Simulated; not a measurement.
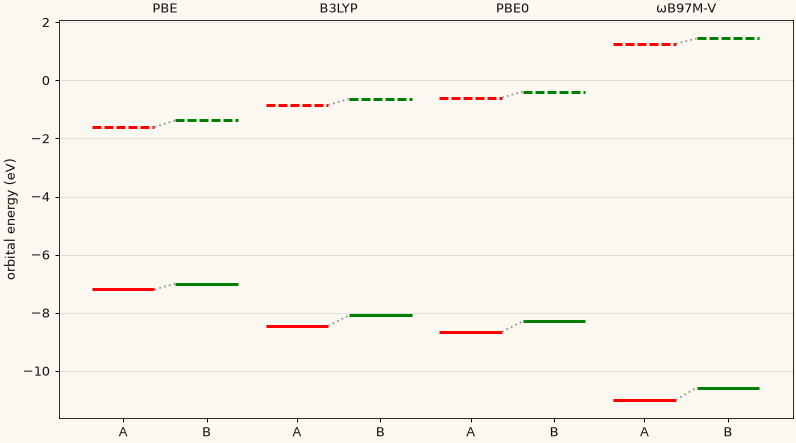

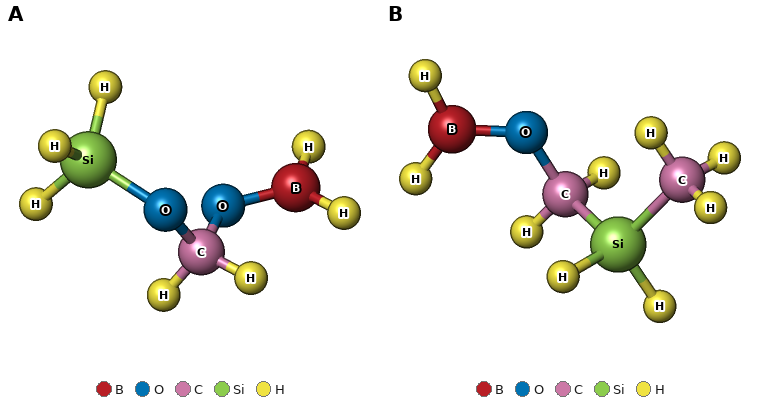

One change: A, CH₇BO₂Si (SMILES BOCO[SiH3]), becomes B, C₂H₉BOSi (SMILES BOC[SiH2]C). SiH₃O (bound through O) on C is replaced by CH₅Si (bound through Si). HOMO (solid) and LUMO (dashed) computed in def2-TZVPP at PBE0-D4/def2-TZVP geometries, both minima by their frequencies, gas phase. Empty levels above zero depend strongly on the basis.

Question: What does the change do to HOMO and LUMO?

Answer: PBE: the HOMO rises by 0.20 eV, the LUMO rises by 0.23 eV, and the separation goes from 5.59 to 5.62 eV. B3LYP: the HOMO rises by 0.37 eV, the LUMO rises by 0.21 eV, and the separation goes from 7.60 to 7.45 eV. PBE0: the HOMO rises by 0.37 eV, the LUMO rises by 0.20 eV, and the separation goes from 8.07 to 7.90 eV. ωB97M-V: the HOMO rises by 0.42 eV, the LUMO rises by 0.18 eV, and the separation goes from 12.26 to 12.01 eV.

Question: Do the functionals agree on the effect?

Answer: They agree on the direction for both levels; the HOMO shift lies between 0.20 and 0.42 eV and the LUMO shift between 0.18 and 0.23 eV, while the separations themselves differ by up to 6.7 eV between functionals.

Known limits of this run: one conformer of each flexible molecule.
